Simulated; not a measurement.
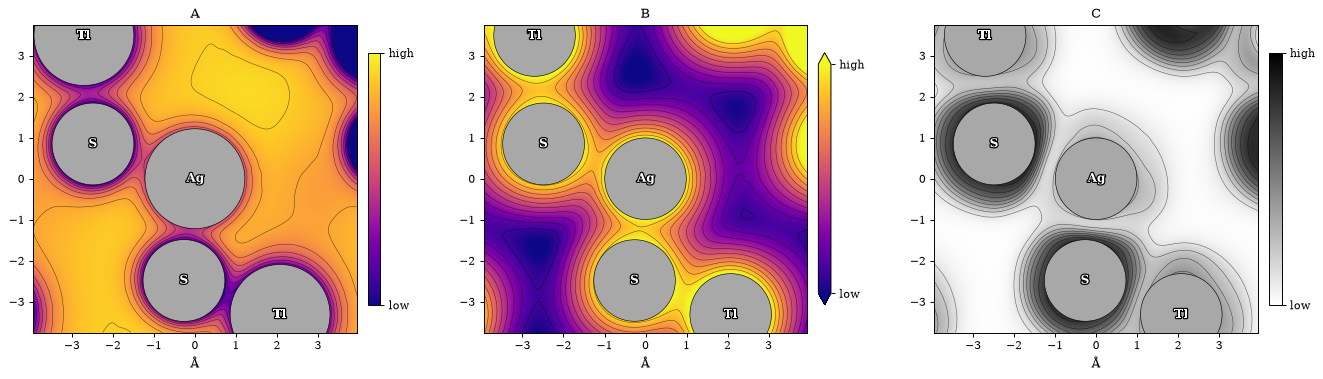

TlAgS₂: 3 fields on the (11̄0) plane of the conventional cell, with unlabelled colour scales. Grey discs cover the atomic cores.

Space group P1; started from the I-III-VI2 ordering on zincblende lattice prototype, which need not be the ambient phase; changed on purpose from its base cell (shear xy strain +1.8%).

Computed with DFT, PBE, plane waves, PAW.

Match the panels to the quantities (electron localisation function, electrostatic potential energy of an electron and valence pseudo-density).

Panel A: electrostatic potential energy of an electron (low next to the atoms, rising into the space between them). Panel B: valence pseudo-density. Panel C: electron localisation function. From the grid: Tl–S (2.49 Å): ρ is about 0.52 e/Å³ halfway; the ELF peaks at about 0.80 in the valence shell of S, 0.8 Å from its nucleus, and is about 0.40 at the midpoint. Ag–S (2.50 Å): ρ at the midpoint is about 0.44 e/Å³; the ELF peaks at about 0.90 in the valence shell of S, 0.8 Å from its nucleus, and is about 0.25 at the midpoint.

Time and hardware: the PBE single point behind this (4 atoms in its input) took 26 s (wall time) on 4 threads (processor not recorded). Launch command: `dft run input.yaml --threads 4 --pin off --max-ram 3686MiB --backend cpu --events-out ev --progress --plain --runs-dir out`. The program was a development build.
